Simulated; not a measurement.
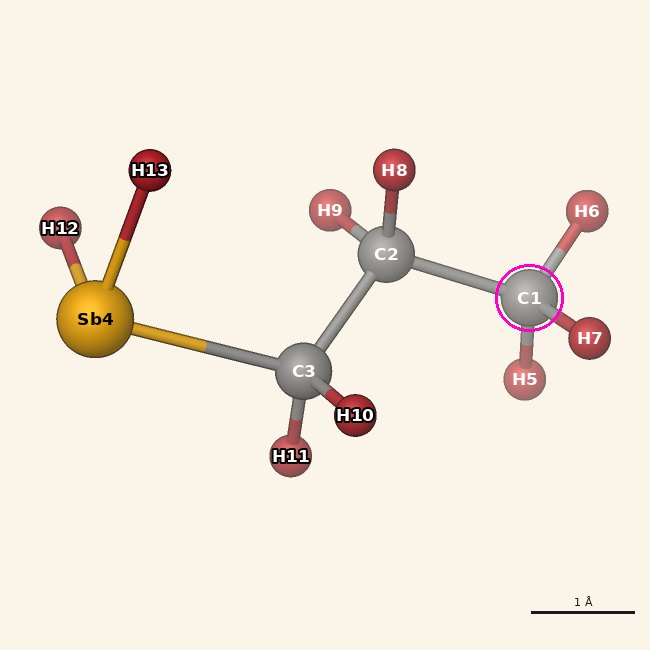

Orthographic view. Atoms fade into the background with distance from the viewer. Computed geometry: PBE-D4/def2-SVP optimisation. No frequency run is at hand to confirm it as a minimum.

### Name the neighbours of the circled atom.

The circled atom is C1; it is bonded to C2, H5, H6, H7.

### Of Sb4 and H12, which is nearer the viewer?

Sb4; the bond to H12 points away from the viewer, so it looks shorter than its 1.74 Å.

### What is the shortest path along bonds from the circled atom to H12?

C1–C2–C3–Sb4–H12, 4 bonds; through space the two are 4.66 Å apart.

### Which atom is nearest the viewer?

H13, 1.8 Å in front of the mean position.

Run time: the calculation behind this (13 atoms in its input) took 8.5 s on 4 threads of Intel Xeon Platinum 8259CL. The host was shared, and the program was a development build.
